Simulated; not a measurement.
BCuHN$_{2}$ (doublet)

The calculation's input:

```
crystal:
  periodic: [false, false, false]
  atoms:
    - {symbol: B, position_ang: [-2.895871, 1.887523, 1.093617]}
    - {symbol: Cu, position_ang: [-0.412155, 2.187994, 1.987697]}
    - {symbol: N, position_ang: [-3.688131, 0.948156, 0.600772]}
    - {symbol: "N", position_ang: [-2.058280, 2.800107, 1.594974]}
    - {symbol: H, position_ang: [-4.650562, 1.110121, 0.323252]}
basis:
  gaussian:
    orbitals: def2-TZVPD
output: {forces: true, orbitals: {seedname: orbitals}}
magnetization:
  spin_polarized: true
  initial_magnetization: 1
hamiltonian:
  xc: pbe0
total_charge: 0
```

Run with:

```sh
dft run input.yaml --threads 1 --pin off --max-ram 2610MiB --events-out events.jsonl --progress --plain --runs-dir runs
```

Geometry: PBE0-D3(BJ)/def2-SVP.

Method: isolated molecule in a Gaussian basis; Kohn-Sham density functional theory, functional PBE0.

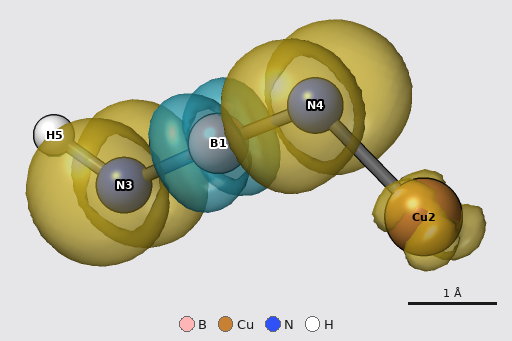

Figure 1. Isosurfaces of the spin density (α minus β) at +0.02 (yellow) and −0.02 e/Å³ (cyan), seen at a tilt.

**Which atoms carry the spin?**

The unpaired spin (1 electron) lies mostly on N4 (about 0.5) and N3 (about 0.4), in electrons by Hirshfeld's partition.

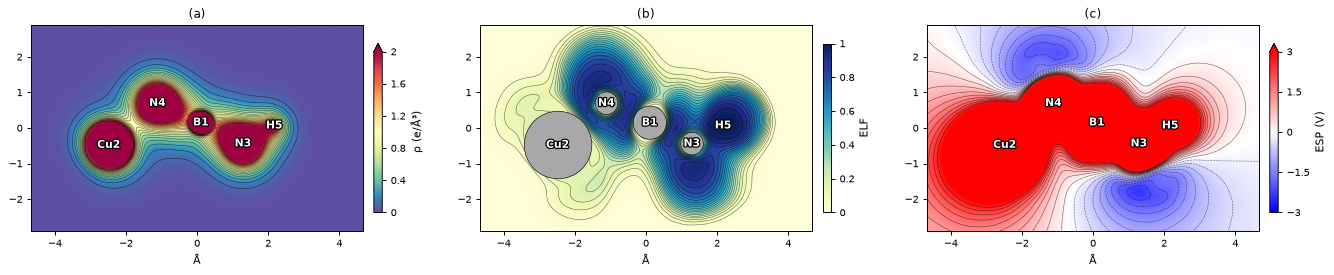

Figure 2. (a) total electron density; (b) electron localisation function; (c) electrostatic potential on the molecular plane. Grey discs cover the atomic cores in the ELF map.

**What do the fields say about this system?**

The plane passes through B, Cu, N and H nuclei.
B–N (1.32 Å): ρ is about 2.2 e/Å³ halfway; the ELF peaks at about 0.90 between the atoms; a polar covalent bond.
Cu–N (1.80 Å): ρ is about 0.94 e/Å³ halfway; the ELF peaks at about 0.85 in the valence shell of N, 0.6 Å from its nucleus, and is about 0.25 at the midpoint.
N–H (1.01 Å): ρ at the midpoint is about 2.8 e/Å³; the ELF climbs to about 1 towards the hydrogen, as it does in any bond to H (a covalent bond by its length).
The ELF also peaks beside N3, away from the bonds: non-bonding electrons, paired or unpaired.
In this plane, outside the dense part of the molecule, the potential is most negative (−2.4 V) near N3.

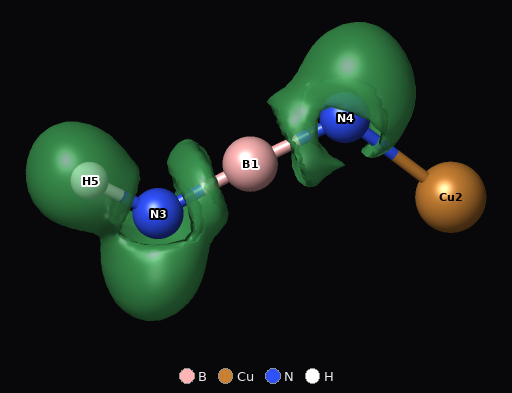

Figure 3. Isosurface of the electron localisation function at 0.8 (green), seen at a tilt. Only the valence region is drawn (cores and ρ < 0.01 e/Å³ removed).

**What do the ELF domains correspond to?**

The surface consists of one region on N in which the atom's valence shell and bonds are merged and one joined region spread over several atoms (H, N), in which their bonds and any lone pairs are merged.

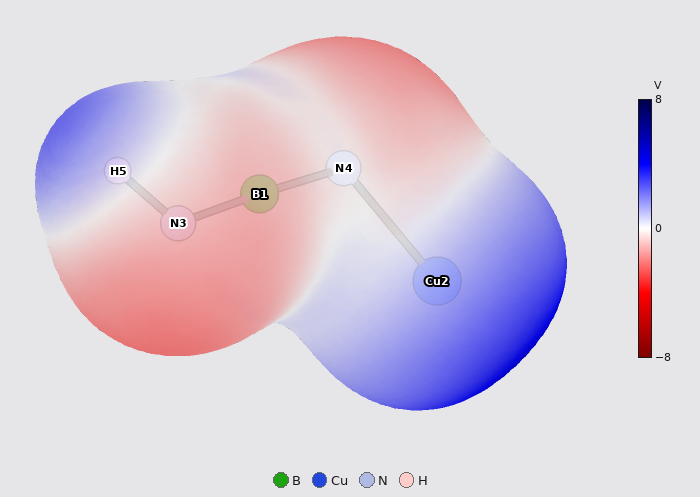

Figure 4. The electrostatic potential painted on the density surface at 0.004 e/bohr³, seen at a tilt; red is negative and blue positive.

**Where is the surface potential most negative and most positive?**

The most negative region (about −2.1 V) lies over N3, the most positive (about +5.9 V) over Cu2. N3 is a likely acceptor of a hydrogen bond.

Run time: the run behind this (5 atoms in its input) needed 17 s on one thread of Arm Neoverse V1. The host was shared with other jobs. The program was a development build.
